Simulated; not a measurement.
**Al3Ga: from a guess to a relaxed structure**

Where does this trial cell of Al3Ga go when cell and atoms are let free?

Program: an electronic-structure code. Level of theory: DFT PBE, scalar-relativistic, plane waves, PAW. These are calculated values, not measurements.

## 1. The system as given

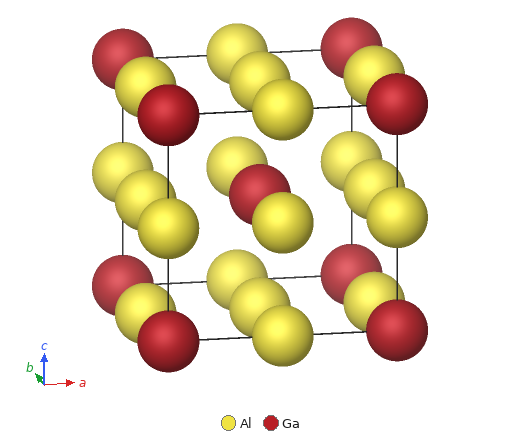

Start, viewed slightly off an axis; aluminium yellow, gallium red. Atoms on the faces are drawn again on the opposite ones. The cell drawn here is the conventional one.

Structure file:

```cif
data_structure
_symmetry_space_group_name_H-M 'Im-3m'
_symmetry_Int_Tables_number 229
_cell_length_a 5.3882
_cell_length_b 5.3882
_cell_length_c 5.3882
_cell_angle_alpha 90.000
_cell_angle_beta 90.000
_cell_angle_gamma 90.000
_cell_volume 156.44
loop_
_atom_site_label
_atom_site_type_symbol
_atom_site_symmetry_multiplicity
_atom_site_Wyckoff_symbol
_atom_site_fract_x
_atom_site_fract_y
_atom_site_fract_z
_atom_site_occupancy
Al1 Al 6 b 0.50000 0.00000 0.00000 1
Ga1 Ga 2 a 0.00000 0.00000 0.00000 1
```

The cell is invented: random cell by space group and Wyckoff sites (Im-3m, No. 229). Lengths come from tabulated atomic sizes and are only a guess.

## 2. Probe: one point on a coarse mesh

input.yaml reads:

```yaml
crystal:
  lattice:
    - [-2.69410761, 2.69410761, 2.69410761]
    - [2.69410761, -2.69410761, 2.69410761]
    - [2.69410761, 2.69410761, -2.69410761]
  atoms:
    - { symbol: Al, position: [0.0, 0.5, 0.5] }
    - { symbol: Al, position: [0.5, 0.0, 0.5] }
    - { symbol: Al, position: [0.5, 0.5, 0.0] }
    - { symbol: Ga, position: [0.0, 0.0, 0.0] }
basis:
  ecutwfc: 420
kpoints:
  mp_grid: { grid: [4, 4, 4] }
hamiltonian:
  xc: pbe
scf:
  occupations: { method: gaussian, width: 0.1 }
  lower_state_search: "off"
output:
  forces: true
  stress: true
  eigenvalues: true
```

Launch:

```
$ dft run input.yaml --threads 1 --pin off --max-ram 2560MiB --backend cpu --events-out ev --progress --plain --runs-dir out
```

Output, shortened:

```text
[...]
SCF converged after 6 iterations
Free energy (F): -5394.449398 eV
[...]
E sigma→0 (E₀):  -5394.439418 eV
Entropy (-TS):   -0.019959 eV (-4.990 meV/atom)
Fermi energy:    6.633947 eV
[...]
--- Forces (eV/Å), atoms counted from 1 ---
  atom   1  Al    -0.00000000    -0.00000000    -0.00000000
  atom   2  Al     0.00000000     0.00000000     0.00000000
  atom   3  Al     0.00000000     0.00000000     0.00000000
  atom   4  Ga    -0.00000000     0.00000000    -0.00000000
[...]
--- Stress (GPa, compression-positive) ---
        0.383016      -0.000000       0.000000
        0.000000       0.383016      -0.000000
       -0.000000       0.000000       0.383016
  P = ⅓ Tr σ = 0.3830 GPa (3.830 kbar)
--- Band table (eV; the first three rows and the last of 8) ---
  k-point 0: bands = ["-8.0890", "-8.0890", "-8.0357", "-8.0357", "-8.0357", "-3.3643", "5.0454", "6.0211", "6.0211", "6.0211", "6.0869", "6.0869", "6.0869", "6.7125", "6.7125", "9.2573", "9.2573", "9.2573", "15.5172"]
[...]
```

It took 0.74 s on 1 thread of Intel Xeon 6975P-C (Granite Rapids), shared host; peak memory 0.34 GiB.

From the probe: pressure 0.4 GPa, largest force 0.00 eV/Å, gap on this mesh none (metal). A guess like this is first relaxed loosely on the coarse mesh.

## 3. A loose first relaxation

Changes to input.yaml since step 2:

```diff
@@ -23 +23,6 @@
   eigenvalues: true
+relax:
+  adjacent_minimum: "off"
+  f_tol: 0.04
+  max_steps: 70
+  cell: { stress_tol: 0.4 }
```

Launch:

```
$ dft run input.yaml --threads 1 --pin off --max-ram 2560MiB --backend cpu --events-out ev --progress --plain --runs-dir out
```

Output, shortened:

```text
Warning: RAYON_NUM_THREADS=1 ignored (pool sized by the plan → 1); use --threads N
[...]
Pseudopotentials: kind: paw
Pseudopotential: Al, paw, valence charge 3, recommended cutoff 420 eV (normal), Al.paw
Pseudopotential: Ga, paw, valence charge 13, recommended cutoff 420 eV (normal), Ga.paw
Functional definition: PBE
[...]
Crystal: 4 atoms, lattice volume = 78.218 Å³
Basis set: ecut = 420 eV, 1505 PW (Γ), exchange–correlation on 64×64×64 points (8 copies of the dense FFT grid, shifted against one another)
Bands: 15, of which v1, the nominal top of the filled ones, is band 11 counted from 1 (10 counted from 0)
Symmetry: 48 space group operations
Space group: Im-3m (ITA 229), of the structure as read, at distance tolerance 4.3e-5 Å
k-points: 8 of 64
[...]
SCF iter   1: F=—  HF=-5394.451131 eV  |F-HF|=—  |Δ(HF+E_count)|=         —  Δρ=2.49e-3  dr2=6.79e-3  ethr=1.77e-3  ⟨swp⟩=7.4  Hψ=1580  notcnv=0  defer=1
[...]
--- Stress (GPa, compression-positive) ---
        0.383083       0.000000       0.000000
        0.000000       0.383083      -0.000000
        0.000000      -0.000000       0.383083
  P = ⅓ Tr σ = 0.3831 GPa (3.831 kbar)
--- Band table (eV; the first three rows and the last of 8) ---
  k-point 0: bands = ["-8.0888", "-8.0888", "-8.0354", "-8.0354", "-8.0354", "-3.3643", "5.0454", "6.0211", "6.0211", "6.0211", "6.0869", "6.0869", "6.0869", "6.7125", "6.7125", "9.2573", "9.2573", "9.2573", "15.5172"]
[...]
--- Relaxed structure (1 steps of the walk, 1 accepted, 1 SCFs on fresh bases) ---
  F+E_penalty+E_count = -5394.44939780 eV   max|allowed force component| = 4.811e-31 eV/Å   (the final SCF, on the basis selected at the relaxed cell)
  cell:  # Å, volume = 78.2177 Å³
    - [-2.69410761, 2.69410761, 2.69410761]
    - [2.69410761, -2.69410761, 2.69410761]
    - [2.69410761, 2.69410761, -2.69410761]
  atoms:
    - { symbol: Al, position: [0.0, 0.5, 0.5] }
    - { symbol: Al, position: [0.5, 0.0, 0.5] }
    - { symbol: Al, position: [0.5, 0.5, 0.0] }
    - { symbol: Ga, position: [0.0, 0.0, 0.0] }
```

Wall time 1.9 s (1 thread of Intel Xeon 6975P-C (Granite Rapids), shared host); peak memory 0.35 GiB.

Step by step:

| step | E - E(step 1) (eV/cell) | largest force component (eV/Å) | pressure (GPa) | volume (Å³) |
| --- | --- | --- | --- | --- |
| 1 | 0.0000 | 0.0000 | 0.38 | 78.22 |
| 2 | 0.0000 | 0.0000 | 0.38 | 78.22 |

Step 1 is the start. Step 2 repeats the geometry before it on a plane-wave basis chosen anew for that cell, so its energy need not be comparable with the rows above.

Lengths and angles in the start's conventional setting:

|  | before | after | change |
| --- | --- | --- | --- |
| a (Å) | 5.388 | 5.388 | 0.0 % |
| b (Å) | 5.388 | 5.388 | 0.0 % |
| c (Å) | 5.388 | 5.388 | 0.0 % |
| volume (Å³/atom) | 19.55 | 19.55 | 0.0 % |
| shortest distance (Å) | 2.694 | 2.694 | 0.0 % |
| space group (0.01 Å) | Im-3m | Im-3m | same |

Forces and stress were held to the start's 48 operations: a distortion of lower symmetry was not tested.

## 4. Full relaxation

The end of the coarse run is made exact in the group found at a tolerance of 0.06 Å and reduced to its primitive cell.

Changes to input.yaml since step 3:

```diff
@@ -13,3 +13,3 @@
 kpoints:
-  mp_grid: { grid: [4, 4, 4] }
+  mp_grid: { grid: [12, 12, 12] }
 hamiltonian:
@@ -18,3 +18,2 @@
   occupations: { method: gaussian, width: 0.1 }
-  lower_state_search: "off"
 output:
@@ -23,6 +22,10 @@
   eigenvalues: true
+  write_density: true
+  write_potential: true
+  elf: true
+  volumetric_format: npy
 relax:
   adjacent_minimum: "off"
-  f_tol: 0.04
-  max_steps: 70
-  cell: { stress_tol: 0.4 }
+  f_tol: 0.01
+  max_steps: 80
+  cell: { stress_tol: 0.05 }
```

Launch:

```
$ dft run input.yaml --threads 1 --pin off --max-ram 2560MiB --backend cpu --events-out ev --progress --plain --runs-dir out
```

Output, shortened:

```text
Warning: RAYON_NUM_THREADS=1 ignored (pool sized by the plan → 1); use --threads N
[...]
[... 4 set-up lines as earlier in the session ...]
[...]
Crystal: 4 atoms, lattice volume = 78.218 Å³
Basis set: ecut = 420 eV, 1505 PW (Γ), exchange–correlation on 64×64×64 points (8 copies of the dense FFT grid, shifted against one another)
Bands: 15, of which v1, the nominal top of the filled ones, is band 11 counted from 1 (10 counted from 0)
[... 2 set-up lines as earlier in the session ...]
k-points: 72 of 1728
[...]
SCF iter   1: F=—  HF=-5394.366401 eV  |F-HF|=—  |Δ(HF+E_count)|=         —  Δρ=1.83e-3  dr2=3.45e-3  ethr=1.77e-3  ⟨swp⟩=6.7  Hψ=14194  notcnv=0  defer=21
[...]
  k-point 0: bands = ["-8.2589", "-8.2589", "-8.2083", "-8.2083", "-8.2083", "-3.4326", "4.7964", "5.8485", "5.8485", "5.8485", "5.9061", "5.9061", "5.9061", "6.4407", "6.4407", "9.0955", "9.0955", "9.0955", "15.2592"]
[...]
--- Relaxed structure (2 steps of the walk, 2 accepted, 1 SCFs on fresh bases) ---
  F+E_penalty+E_count = -5394.37106308 eV   max|allowed force component| = 2.432e-30 eV/Å   (the final SCF, on the basis selected at the relaxed cell)
  cell:  # Å, volume = 79.8081 Å³
    - [-2.7122459825984264, 2.7122459825984264, 2.7122459825984264]
    - [2.7122459825984264, -2.7122459825984264, 2.7122459825984264]
    - [2.7122459825984264, 2.7122459825984264, -2.7122459825984264]
  atoms:
    - { symbol: Al, position: [-3.858481621639734e-35, 0.49999999999999994, 0.49999999999999994] }
    - { symbol: Al, position: [0.49999999999999994, 5.174941975075103e-36, 0.49999999999999994] }
    - { symbol: Al, position: [0.49999999999999994, 0.49999999999999994, -7.907335368255016e-35] }
    - { symbol: Ga, position: [-2.978614540795377e-36, 4.421380958993137e-36, 4.235217550193426e-36] }
```

It took 11 s on 1 thread of Intel Xeon 6975P-C (Granite Rapids), shared host; peak memory 0.44 GiB.

The steps of the relaxation:

```csv
step,energy from step 1 (eV/cell),largest force component (eV/Å),pressure (GPa),volume (Å³)
1,0.0000,0.0000,1.16,78.22
2,-0.0052,0.0000,0.00,79.81
3,-0.0057,0.0000,0.00,79.81
```

Step 1 is the start. Step 3 repeats the geometry before it on a plane-wave basis chosen anew for that cell, so its energy need not be comparable with the rows above.

Lengths and angles in the start's conventional setting:

|  | before | after | change |
| --- | --- | --- | --- |
| a (Å) | 5.388 | 5.424 | +0.7 % |
| b (Å) | 5.388 | 5.424 | +0.7 % |
| c (Å) | 5.388 | 5.424 | +0.7 % |
| volume (Å³/atom) | 19.55 | 19.95 | +2.0 % |
| shortest distance (Å) | 2.694 | 2.712 | +0.7 % |
| space group (0.01 Å) | Im-3m | Im-3m | same |

Forces and stress were held to the start's 48 operations: a distortion of lower symmetry was not tested.

The maps below are laid out on this run's own conventional cell (a, b, c = 5.424, 5.424, 5.424 Å).

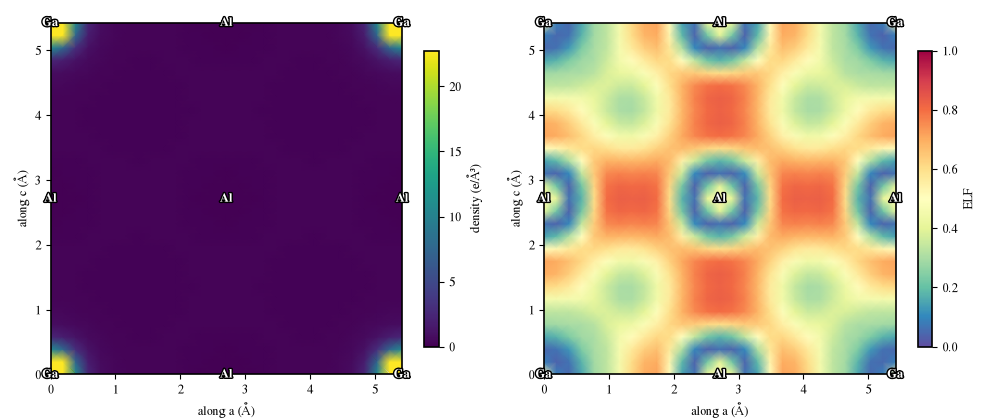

Density (left) and ELF (right) in a lattice plane of the grid's cell (edges 5.42 and 5.42 Å, at 0.000 of the third edge), which holds Al and Ga. Only atoms in the plane are labelled; the density scale stops at 22.75 e/Å³. Both are smooth fields of the valence electrons: close to the nuclei they are not physical.

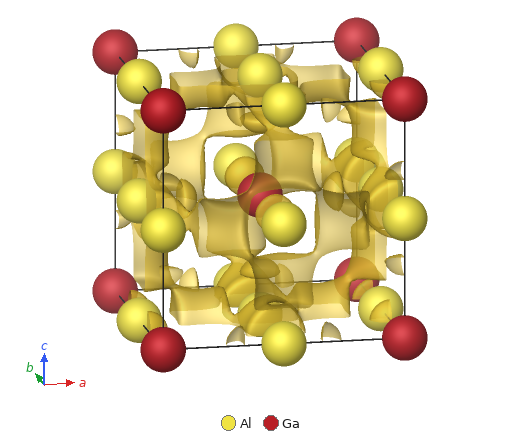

Surface of ELF = 0.65, drawn in one cell.

Maxima of ELF outside the ion cores: 0.83 on the Al–Al line, 1.2 Å from Al; 0.71 on the Al–Ga line, 1.0 Å from Al.

## 5. The same system, input altered

Changes to input.yaml since step 4:

```diff
@@ -18,10 +18,7 @@
   occupations: { method: gaussian, width: 0.1 }
+  convergence: { dr2_threshold: 0.0001 }
 output:
   forces: true
+  eigenvalues: true
   stress: true
-  eigenvalues: true
-  write_density: true
-  write_potential: true
-  elf: true
-  volumetric_format: npy
 relax:
```

Launch:

```
$ dft run input.yaml --threads 1 --pin off --max-ram 2560MiB --backend cpu --events-out ev --progress --plain --runs-dir out
```

Output, shortened:

```text
Warning: scf.convergence.dr2_threshold = 1e-4 eV is looser than this run's default, which is 1e-7 eV or tighter. The error in the forces grows as the threshold's square root, so leave the key out unless less accurate forces are enough
Warning: relax.cell: scf.convergence.dr2_threshold = 1e-4 eV is looser than the 4e-10 eV advised for a relaxation that steers and ends on the stress (1e-10 eV for each atom of the cell: 4). What an SCF threshold leaves in a stress goes as its square root, and in the free energy as the [...]
Warning: RAYON_NUM_THREADS=1 ignored (pool sized by the plan → 1); use --threads N
[...]
[... 4 set-up lines as earlier in the session ...]
[...]
Crystal: 4 atoms, lattice volume = 78.218 Å³
Basis set: ecut = 420 eV, 1505 PW (Γ), exchange–correlation on 64×64×64 points (8 copies of the dense FFT grid, shifted against one another)
Bands: 15, of which v1, the nominal top of the filled ones, is band 11 counted from 1 (10 counted from 0)
[...]
  atom   3  Al     0.00000000    -0.00000000    -0.00000000
  atom   4  Ga     0.00000000    -0.00000000    -0.00000000
[...]
--- Stress (GPa, compression-positive) ---
        0.003486      -0.000000       0.000000
       -0.000000       0.003486      -0.000000
       -0.000000       0.000000       0.003486
  P = ⅓ Tr σ = 0.0035 GPa (0.035 kbar)
--- Band table (eV; the first three rows and the last of 72) ---
  k-point 0: bands = ["-8.2564", "-8.2564", "-8.2057", "-8.2057", "-8.2057", "-3.4325", "4.7968", "5.8484", "5.8484", "5.8484", "5.9059", "5.9059", "5.9059", "6.4404", "6.4404", "9.0957", "9.0957", "9.0957", "15.2590"]
[...]
--- Relaxed structure (2 steps of the walk, 2 accepted, 1 SCFs on fresh bases) ---
  F+E_penalty+E_count = -5394.37105861 eV   max|allowed force component| = 2.020e-30 eV/Å   (the final SCF, on the basis selected at the relaxed cell)
  cell:  # Å, volume = 79.8085 Å³
    - [-2.7122502754865585, 2.7122502754865585, 2.7122502754865585]
    - [2.7122502754865585, -2.7122502754865585, 2.7122502754865585]
    - [2.7122502754865585, 2.7122502754865585, -2.7122502754865585]
  atoms:
    - { symbol: Al, position: [-2.4245721046843018e-36, 0.5, 0.5] }
    - { symbol: Al, position: [0.5, 4.430276539569252e-36, 0.5] }
    - { symbol: Al, position: [0.5, 0.5, 3.9655190915307165e-35] }
    - { symbol: Ga, position: [-7.446536351988444e-37, 5.724524820591116e-36, 4.235217550193427e-36] }
```

Wall time 11 s (1 thread of Intel Xeon 6975P-C (Granite Rapids), shared host); peak memory 0.44 GiB.

## 6. A look at that input

The run converged and reported no error, with warnings (force scf threshold loose, published levels not confirmed, stress scf threshold loose). Its log warns: «scf.convergence.dr2_threshold = 1e-4 eV is looser than this run's default, which is 1e-7 eV or tighter. The error in the forces grows as the threshold's square root ...»

In the input, scf.convergence.dr2_threshold is 0.0001. The threshold is looser than the default, so the loop may stop short of self-consistency.

To undo it: delete scf.convergence.dr2_threshold (the default then holds).

| run | ending | energy change | pressure (GPa) | gap (eV) | force (eV/Å) | cycles | time |
| --- | --- | --- | --- | --- | --- | --- | --- |
| step 4 | converged | 0 | 0.0 | 0.00 | 0.00 | - | 11 s |
| altered | converged | 0.0 meV/atom | 0.0 | 0.00 | 0.00 | - | 11 s |

The changed convergence setting doesn't alter the result here (within 0.5 meV/atom).

## 7. Summary of results

```
                              quantity                                                                      value
symmetry at the end (tolerance 0.05 Å)                                                space group Im-3m (No. 229)
                     conventional cell  a = 5.424 Å, b = 5.424 Å, c = 5.424 Å, α = 90.00°, β = 90.00°, γ = 90.00°
                                volume                                                              19.95 Å³/atom
              energy over the elements                                                              +0.29 eV/atom
                       gap on the mesh                                                               none (metal)
```

**Reading.** The space group Im-3m (No. 229) is kept, and the volume per atom grows by 2.0 % from the first guess. With a positive formation energy it can't be a ground state. No finished test with a distortion of lower symmetry is shown, so the end may be a saddle point.
